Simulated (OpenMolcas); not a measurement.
**PH3 (phosphine): CCSD(T)/STO-3G**

Aim: the vertical singlet–triplet gap of PH3 (phosphine) at CCSD(T)/STO-3G, from 2 runs. 

The calculation is run with OpenMolcas 26.06.

2 further runs of the same task are left out: 2 set aside as unsound or not needed.

**1. The structure to begin with**

The species is PH3 (4 atoms), meant as a singlet with charge 0. SMILES: `P`. The coordinates come from a PBE0-D4/def2-TZVP relaxation.

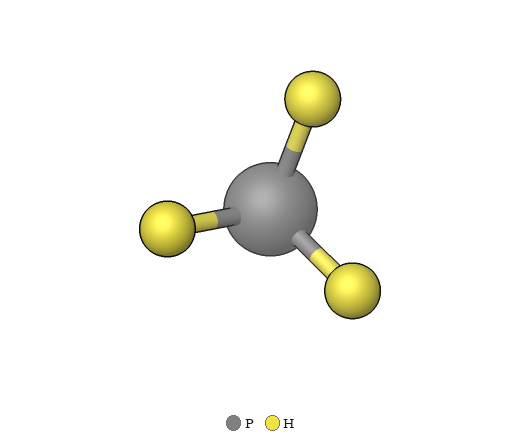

The structure, seen from a chosen angle (phosphorus grey, hydrogen yellow).

**2. The energy at CCSD(T)/STO-3G**

Contents of job.inp:

```
* H3P CCSD(T)
&GATEWAY
BasLib = $CurrDir
Coord
4
angstrom
P        0.346000      -0.326500      -0.332800
H        0.630900      -0.034000       1.027000
H       -1.005500      -0.663000      -0.057200
H        0.028700       1.023500      -0.636900
Basis = STO-3G
Group = NoSym
&SEWARD
&SCF
PrOrbitals = 0
&RASSCF
FileOrb = $Project.ScfOrb
Spin = 1
Nactel = 0 0 0
Inactive = 9
Ras2 = 0
OutOrbitals = Canonical
OrbListing = Nothing
&MOTRA
JobIph
Frozen = 5
&CCSDT
CCT
Triples = 2
Iterations = 50
Extrapolation = 5 4
```

The basis set STO-3G is read from a file made from the Basis Set Exchange's data (not shown).

The run is started by

```console
$ export MOLCAS_MEM=1860
$ pymolcas job.inp > job.log
```

What it wrote:

```text
--- Start Module: gateway ---
[...]
--- Stop Module: gateway /rc=_RC_ALL_IS_WELL_ ---
[...]
      Basis functions           12
[...]
       Convergence after   7 Iterations
[...]
::    Total SCF energy                               -338.6336401787
[...]
      Total spin, S                                     0.0000000000
[...]
      Number of active orbitals                  0
[...]
      Spin quantum number                      0.0
[...]
      Active orbitals                            0
[...]
      Number of CSFs                             1
[...]
      Number of root(s) required                 1
[...]
      Convergence after  4 iterations
[...]
      Natural orbitals and occupation numbers for root  1
      ************************************************************************************************************************
      *                                                    Final results                                                     *
      ************************************************************************************************************************
[...]
::    RASSCF root number  1 Total energy:   -338.63364018
[...]
      Total electronic charge=   18.000000
      Total            charge=   -0.000000
[...]
      Dipole Moment (debye):
      Origin of the operator (angstrom)=    0.3050   -0.2878   -0.2933
                   X= -3.1565E-01               Y=  2.9798E-01               Z=  3.0341E-01           Total=  5.2961E-01
      Quadrupole Moment (debye*angstrom):
[...]
--- Start Module: motra ---
[...]
      *** WARNING: Default frozen orbitals is overwritten by user input.
      *** Default values:   5
[...]
--- Stop Module: motra /rc=_RC_ALL_IS_WELL_ ---
--- Start Module: ccsdt ---
[...]
      Convergence after                     9  Iterations
      Total energy (diff) :    -338.69708799      -0.00000001
[...]
 METHOD                       : CCSD+T(CCSD)+<T3(1)WT1> = CCSD(T)
[...]
       CCSD     =      -338.6970879910807
[...]
--- Stop Module: ccsdt /rc=_RC_ALL_IS_WELL_ ---
[...]
```

It took 2.1 s on 1 thread of Arm Neoverse V1, shared host; peak memory 0.37 GiB.

**3. The triplet**

Contents of job.inp:

```
>>> EXPORT MOLCAS_PRINT=2
&GATEWAY
BasLib=$CurrDir
Coord
4
angstrom
P        0.346000      -0.326500      -0.332800
H        0.630900      -0.034000       1.027000
H       -1.005500      -0.663000      -0.057200
H        0.028700       1.023500      -0.636900
Basis=STO-3G
Group=NoSym
&SEWARD
&SCF
UHF
Spin=3
PrOrbitals=0
&RASSCF
FileOrb=$Project.UnaOrb
Spin=3
Nactel=2 0 0
Inactive=8
Ras2=2
OutOrbitals=Canonical
OrbListing=Nothing
&MOTRA
JobIph
Frozen=5
&CCSDT
CCT
Triples=3
Iterations=50
Extrapolation=5 4
```

The basis set STO-3G is read from a file made from the Basis Set Exchange's data (not shown).

The run is started by

```console
$ export MOLCAS_MEM=1860
$ pymolcas job.inp > job.log
```

What it wrote:

```text
--- Start Module: gateway ---
[...]
--- Stop Module: gateway /rc=_RC_ALL_IS_WELL_ ---
[...]
      Basis functions           12
[...]
       Convergence after  39 Iterations
[...]
::    Total SCF energy                               -338.2828922873
[...]
      Total spin, S                                     1.0040887538
[...]
      Number of active orbitals                  2
[...]
      Spin quantum number                      1.0
[...]
      Active orbitals                            2
[...]
      Number of CSFs                             1
[...]
      Number of root(s) required                 1
[...]
      Convergence after 11 iterations
[...]
      printout of CI-coefficients larger than  0.05 for root  1
      energy=    -338.279451
      conf/sym  11     Coeff  Weight
             1  uu   1.00000 1.00000
      Natural orbitals and occupation numbers for root  1
      sym 1:   1.000000   1.000000
      ************************************************************************************************************************
      *                                                    Final results                                                     *
[...]
::    RASSCF root number  1 Total energy:   -338.27945116
[...]
      Total electronic charge=   18.000000
      Total            charge=   -0.000000
[...]
      Dipole Moment (debye):
      Origin of the operator (angstrom)=    0.3050   -0.2878   -0.2933
                   X=  1.1109E-01               Y= -6.3725E-01               Z= -1.6584E+00           Total=  1.7801E+00
      Quadrupole Moment (debye*angstrom):
[...]
--- Start Module: motra ---
[...]
      *** WARNING: Default frozen orbitals is overwritten by user input.
      *** Default values:   5
[...]
--- Stop Module: motra /rc=_RC_ALL_IS_WELL_ ---
--- Start Module: ccsdt ---
[...]
      Convergence after                    14  Iterations
      Total energy (diff) :    -338.33403093      -0.00000003
[...]
 METHOD                       : CCSD+T(CCSD)+<T3(1)WT1>+<T3(1)UT2> = CCSD(T)
[...]
       CCSD     =      -338.3340309270804
[...]
--- Stop Module: ccsdt /rc=_RC_ALL_IS_WELL_ ---
[...]
```

It took 3.3 s on 1 thread of Arm Neoverse V1, shared host; peak memory 0.37 GiB.

**4. Outcome**

Level: CCSD(T)/STO-3G, 5 core orbitals frozen.

| quantity | value |
| --- | --- |
| singlet: total energy | -338.69721 Eh |
| singlet: dipole moment (mean-field density) | 0.53 D |
| singlet: HOMO energy (Hartree–Fock orbitals) | -8.16 eV |
| singlet: LUMO energy (Hartree–Fock orbitals) | 12.82 eV |
| singlet: HOMO–LUMO gap (Hartree–Fock orbitals) | 20.98 eV |
| singlet: correlation energy (5 core orbitals frozen) | -63.6 mEh |
| singlet: (T) correction | -0.13 mEh |
| triplet: total energy | -338.33485 Eh |
| triplet: (T) correction | -0.81 mEh |
| vertical energy of the triplet above the singlet | 9.861 eV |

In words: At this shape the triplet lies 9.86 eV (227 kcal/mol) above the singlet. In a minimal basis such a difference can be off by several eV, whatever the method. Mulliken charges (singlet) of the mean-field density run from -0.12 on H2 to +0.35 on P1; they depend strongly on the basis. The triples (singlet) make up 0.2 % of the correlation energy.
